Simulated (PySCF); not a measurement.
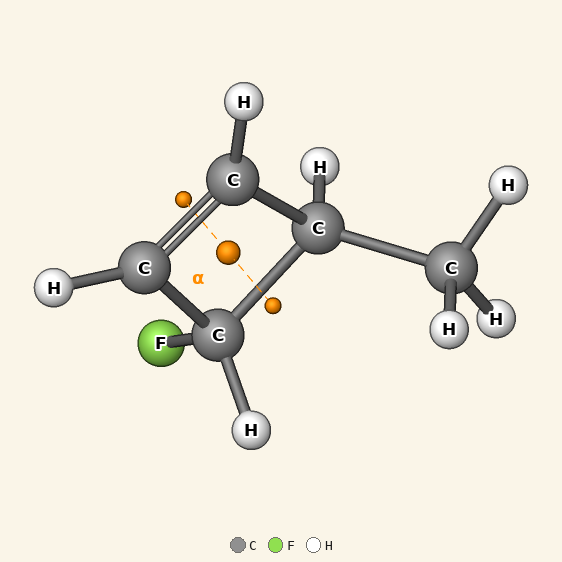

The small points mark where nucleus-independent chemical shifts (NICS) were computed: at the centre of each lettered ring and 1 Å above and below it. The computed structure is the end point of a GFN2-xTB optimisation. No frequency run is at hand to confirm it as a minimum. Properties computed with GIAO PBE0/pcSseg-1 NMR shielding, non-relativistic, gas phase (PySCF 2.14.0).

Give NICS(0), NICS(1) and the out-of-plane component NICS(1)zz for each ring (means of the two sides).

```csv
ring,members,NICS(0),NICS(1),NICS(1)zz
α,C4,0.6,−2.7,1.1
```

Values in ppm.

The PBE0/pcSseg-1 NMR shielding run behind this (13 atoms in its input) took 19 s on one thread of Arm Neoverse V1, with a peak memory of 0.64 GiB. The host was shared with other jobs.
